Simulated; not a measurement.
# Geometry relaxation, with input and output: SiH2Cl

SiH2Cl, multiplicity 2, computed with B3LYP/def2-SVP, UKS.

Figures and captions count atoms from 1; the log counts them from 0 in places.

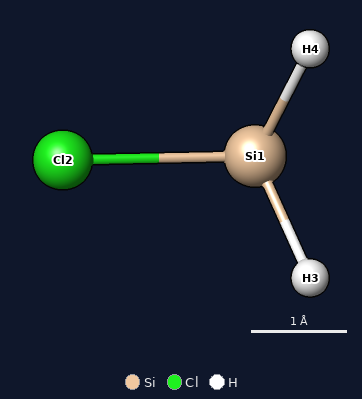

**Figure 1.** The starting structure (ball-and-stick view, seen on its broad side; atoms are numbered from 1 in the order of the input).

The input:
```yaml
crystal:
  periodic: [false, false, false]
  atoms:
    - {symbol: Si, position_ang: [-0.112000, 0.018600, -0.030900]}
    - {symbol: Cl, position_ang: [1.838300, -0.513500, 0.329900]}
    - {symbol: H, position_ang: [-0.534700, -0.585700, -1.314900]}
    - {symbol: H, position_ang: [-0.190800, 1.495400, -0.104700]}
basis:
  gaussian:
    orbitals: def2-SVP
magnetization:
  spin_polarized: true
  initial_magnetization: 1
hamiltonian:
  xc: {name: B3LYP}
relax: {}
```

Launched with:
```bash
dft run in.yaml --threads 1 --pin off --max-ram 3480MiB --events-out events.jsonl --progress --plain --runs-dir runs
```

The program's output:
```
The last accepted step is kept in runs//last_step.txt (removed where the run ends without a failure and the disk answers)
Functional definition: B3LYP
  name "B3LYP"
  parameter a0 = 0.2
  parameter ax = 0.72
  parameter ac = 0.81
  exchange = (1 - a0 - ax)*slater_x + ax*b88_x + a0*exact_x
  correlation = (1 - ac)*vwn_rpa_c + ac*lyp_c
454 factors; integrals over basis functions are off by at most 1.6e-4 eV
mean field evaluation 1: about -20426.6483 eV, gradient 6.9e0 eV
mean field evaluation 2: about -20426.8902 eV, gradient 4.1e0 eV
mean field evaluation 4: about -20426.9850 eV, gradient 2.4e-1 eV
mean field evaluation 8: about -20426.9852 eV, gradient 4.1e-3 eV
mean field -20426.98520891 eV, -750.6778605195 hartree, gradient 2.6e-5 eV, S^2 0.751239; 0 other end points of the search recorded, 0 dependent functions left out
the calculation of the forces begins
reference -20426.98539867 eV, -750.6778674931 hartree; 17, 16 occupied and 29, 30 virtual orbitals, 454 factors
relax step   1: F+E_penalty+E_count = -20426.98520891 eV  Δ(F+E_penalty+E_count) = +0.000e0 eV  max|allowed force component| = 5.154e-1 eV/Å  Δτ_max = 0.0000 Å  (23 SCF iters, accepted)
these checks for a lower state are left out or cut short: starts, cluster_reference, orbital_swaps, neighbouring_geometries, increment
454 factors; integrals over basis functions are off by at most 1.7e-4 eV
mean field evaluation 16: about -20426.9911 eV, gradient 1.1e0 eV
mean field -20426.99621308 eV, -750.6782649153 hartree, gradient 1.2e-5 eV, S^2 0.751245; 0 other end points of the search recorded, 0 dependent functions left out
the calculation of the forces begins
reference -20426.99640463 eV, -750.6782719546 hartree; 17, 16 occupied and 29, 30 virtual orbitals, 454 factors
relax step   2: F+E_penalty+E_count = -20426.99621308 eV  Δ(F+E_penalty+E_count) = -1.100e-2 eV  max|allowed force component| = 1.104e-1 eV/Å  Δτ_max = 0.0364 Å  (24 SCF iters, accepted)
these checks for a lower state are left out or cut short: starts, cluster_reference, orbital_swaps, neighbouring_geometries, increment
454 factors; integrals over basis functions are off by at most 1.7e-4 eV
mean field -20426.99738255 eV, -750.6783078925 hartree, gradient 1.0e-5 eV, S^2 0.751248; 0 other end points of the search recorded, 0 dependent functions left out
the calculation of the forces begins
reference -20426.99757358 eV, -750.6783149128 hartree; 17, 16 occupied and 29, 30 virtual orbitals, 454 factors
relax step   3: F+E_penalty+E_count = -20426.99738255 eV  Δ(F+E_penalty+E_count) = -1.169e-3 eV  max|allowed force component| = 1.598e-2 eV/Å  Δτ_max = 0.0108 Å  (25 SCF iters, accepted)
these checks for a lower state are left out or cut short: starts, cluster_reference, orbital_swaps, neighbouring_geometries, increment
454 factors; integrals over basis functions are off by at most 1.7e-4 eV
mean field -20426.99739504 eV, -750.6783083516 hartree, gradient 1.8e-5 eV, S^2 0.751248; 0 other end points of the search recorded, 0 dependent functions left out
the calculation of the forces begins
reference -20426.99758605 eV, -750.6783153710 hartree; 17, 16 occupied and 29, 30 virtual orbitals, 454 factors
relax step   4: F+E_penalty+E_count = -20426.99739504 eV  Δ(F+E_penalty+E_count) = -1.249e-5 eV  max|allowed force component| = 1.336e-3 eV/Å  Δτ_max = 0.0010 Å  (18 SCF iters, accepted)
454 factors; integrals over basis functions are off by at most 1.7e-4 eV
mean field evaluation 32: about -20426.6603 eV, gradient 7.0e0 eV
```

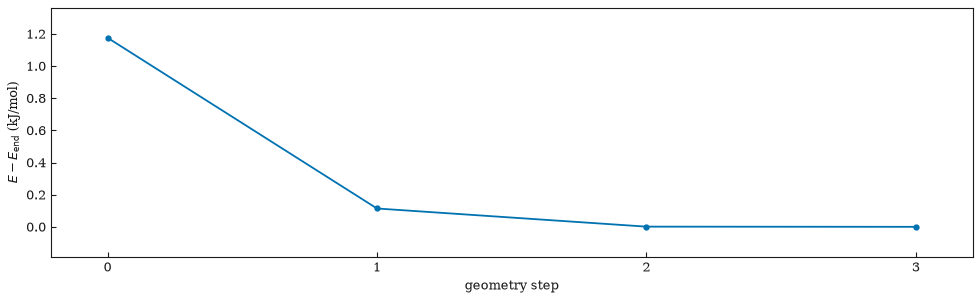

**Figure 2.** Progress of the relaxation, step by step (the first geometry is step 0 here and step 1 in the log).

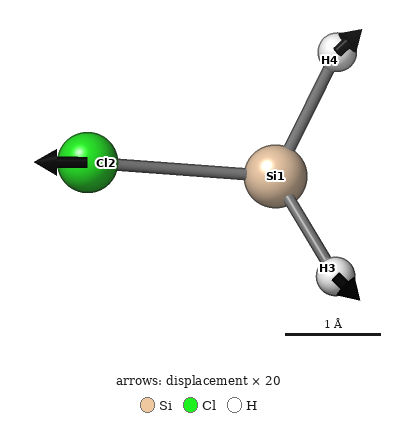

**Figure 3.** The starting structure with the displacements as black arrows, magnified 20 times (ball-and-stick view, seen at a tilt). The two geometries are laid on each other by the best rigid fit. The energy falls by 1.18 kJ/mol in 3 geometry steps. Largest force component: 0.52 eV/Å at the start, 0.0013 eV/Å at the end. The atom that moves furthest after the best rigid fit is Cl2 (0.028 Å). Largest moves by element: Cl 0.028 Å, H 0.018 Å, Si 0.003 Å. Among the contacts that change: Si1–Cl2 2.054 → 2.083 Å, Si1–H3 1.481 → 1.495 Å. (Atoms are counted from 1 in the order of the input.)

```
mean field -20426.99739504 eV, -750.6783083516 hartree, gradient 1.8e-5 eV, S^2 0.751248; 1 other end points of the search recorded, 0 dependent functions left out
the calculation of the forces begins
reference -20426.99758605 eV, -750.6783153710 hartree; 17, 16 occupied and 29, 30 virtual orbitals, 454 factors
Total energy: -20426.99758605 eV, -750.6783153710 hartree
Atom 0 at    -0.113002     0.019982    -0.032974 Å, force     0.001336    -0.000900     0.001170 eV/Å
Atom 1 at     1.862233    -0.523962     0.341095 Å, force    -0.000595     0.000104    -0.000009 eV/Å
Atom 2 at    -0.547991    -0.592180    -1.325874 Å, force    -0.000416     0.000122    -0.000741 eV/Å
Atom 3 at    -0.200441     1.510961    -0.102846 Å, force    -0.000325     0.000675    -0.000419 eV/Å
Dipole moment:    -0.242093     0.066874    -0.046201 e Å
```

Trajectory as extended XYZ (Å, eV, eV/Å), 4 frames, from step=1 to step=4:
```
4
Properties=species:S:1:pos:R:3:forces:R:3 step=1 energy=-20426.98521
Si   -0.1120    0.0186   -0.0309   -0.3477   0.0079   0.0861
Cl    1.8383   -0.5135    0.3299    0.5154  -0.1587   0.1264
H    -0.5347   -0.5857   -1.3149   -0.1149  -0.1120  -0.2154
H    -0.1908    1.4954   -0.1047   -0.0528   0.2628   0.0029
4
Properties=species:S:1:pos:R:3:forces:R:3 step=2 energy=-20426.99621
Si   -0.1045    0.0229   -0.0405   -0.0362  -0.0581   0.1104
Cl    1.8671   -0.5281    0.3468   -0.0218   0.0238  -0.0347
H    -0.5544   -0.5897   -1.3239    0.0224  -0.0226  -0.0610
H    -0.2074    1.5097   -0.1031    0.0356   0.0569  -0.0147
4
Properties=species:S:1:pos:R:3:forces:R:3 step=3 energy=-20426.99738
Si   -0.1126    0.0204   -0.0338    0.0024  -0.0097   0.0160
Cl    1.8624   -0.5242    0.3414   -0.0025   0.0018  -0.0023
H    -0.5483   -0.5921   -1.3255   -0.0011  -0.0028  -0.0108
H    -0.2008    1.5107   -0.1027    0.0012   0.0107  -0.0029
4
Properties=species:S:1:pos:R:3:forces:R:3 step=4 energy=-20426.99739
Si   -0.1130    0.0200   -0.0330    0.0013  -0.0009   0.0012
Cl    1.8622   -0.5240    0.3411   -0.0006   0.0001   0.0000
H    -0.5480   -0.5922   -1.3259   -0.0004   0.0001  -0.0007
H    -0.2004    1.5110   -0.1028   -0.0003   0.0007  -0.0004
```

Summary:

| quantity | value |
| --- | --- |
| outcome | converged |
| total energy | −750.678315 hartree |
| basis functions | 46 |
| largest force | 0.002 eV/Å |
| ⟨S²⟩ | 0.751 |
| SCF solution under orbital rotations | stable |
| dipole moment | 1.23 D |
| hardware | 1 thread of Arm Neoverse V2, 24 GiB of memory available, shared host |
| wall time | 5.7 s |
| peak memory | 0.11 GiB |
